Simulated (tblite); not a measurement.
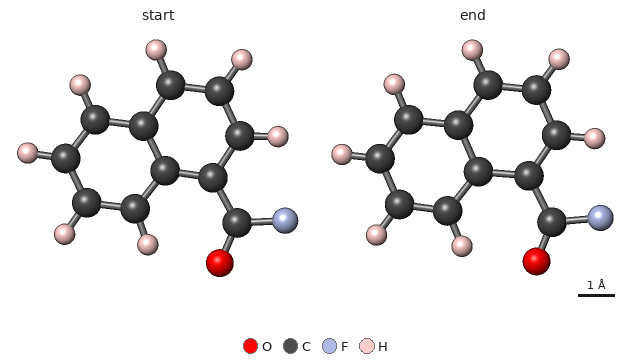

The structure of C11H7FO before (left) and after (right) a relaxation, at one scale.

The picture is a ball-and-stick view, seen face on.

Computed with tblite 0.8.0, GFN2-xTB geometry optimisation, gas phase. 

Describe what moved and what it gained.

Answer. The energy falls by 0.505 eV in 22 geometry steps. The atom that moves furthest after the best rigid fit is a C atom (0.093 Å). By element the largest moves are C 0.093 Å, H 0.089 Å, F 0.077 Å, O 0.068 Å. Among the contacts that change: C–C 1.361 → 1.431 Å, C–O 1.233 → 1.187 Å, C–C 1.368 → 1.409 Å, C–C 1.396 → 1.424 Å. Among the angles between lasting bonds that change: C–C–C 124.1° → 118.0°, C–C–C 126.7° → 121.3°, C–C–H 123.6° → 118.6°.

Timing: the GFN2-xTB geometry optimisation behind this (20 atoms in its input) took 0.21 s on one thread of Arm Neoverse V1, with a peak memory of 0.18 GiB. The host was shared with other jobs.
